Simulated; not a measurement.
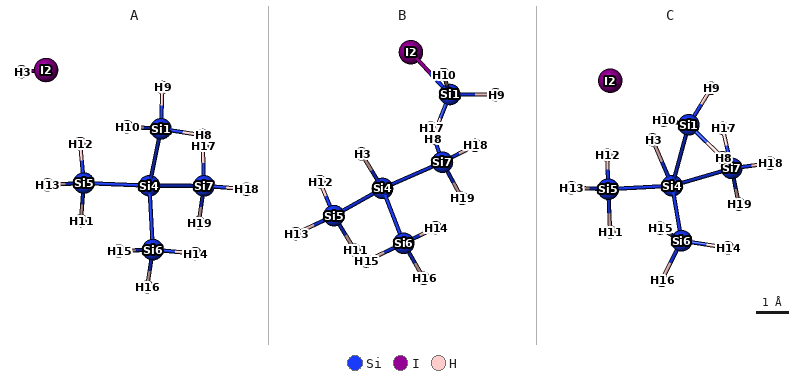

Three geometries of Si5H13I: a saddle point and the two relaxed ends that it joins, in shuffled order. Style: ball-and-stick. Shown from a free direction. Sticks join atoms that are closer than about 1.2 times the sum of their covalent radii (a little more with hydrogen).

Stationary points at PBE0-D4/def2-TZVP, single-point energies with wB97X-V, r2SCAN-D4, PBE-D4 (def2-TZVPP where no basis is named). The energies are electronic, without zero-point or thermal terms, and both ends are the relaxed geometries reached downhill from the saddle, with any fragments still in contact. Elements past krypton carry the basis set's effective core potentials.

Which frame is the transition state, what reaction does it lead through, and what barrier is to be expected?

Answer. Frame C is the saddle point. Counted by bonded pieces, B holds SiH₃I + Si₄H₁₀ and A holds HI + Si₅H₁₂. From B over the saddle to A, bonds form: Si1–Si4 (4.39 → 2.64 → 2.34 Å), I2–H3 (3.53 → 2.28 → 1.61 Å). Bonds break: Si1–I2 (2.44 → 3.08 → 4.10 Å), H3–Si4 (1.49 → 1.69 → 5.40 Å). The saddle has one imaginary mode, 374i cm⁻¹. With wB97X-V the barrier is 206.7 kJ/mol from B and 139.7 kJ/mol from A, and A lies 67.0 kJ/mol above B.

```
    level  barrier from B (kJ/mol)  barrier from A (kJ/mol)  A less B (kJ/mol)
  wB97X-V                    206.7                    139.7               67.0
r2SCAN-D4                    173.0                    109.9               63.1
   PBE-D4                    156.1                    100.9               55.2
```

Limits of the set-up: the start holds two separate molecules, 2.8 Å apart at their closest, whose relative position is a soft coordinate.

Wall times with 19 atoms in the input: PBE-D4/def2-TZVPP (3 runs), 2.1 to 2.7 s each; r2SCAN-D4/def2-TZVPP (3 runs), 2.6 to 2.7 s each; wB97X-V/def2-TZVPP (3 runs), 3.1 to 3.4 s each; PBE0-D4/def2-TZVP vibrational analysis (2 runs), 2.4 to 2.8 min each. They ran on one NVIDIA H100 GPU, with 4 threads of AMD EPYC 7R13. This isn't a like-for-like benchmark. The hosts and some GPUs were shared, so the times are rough. The program was a development build.
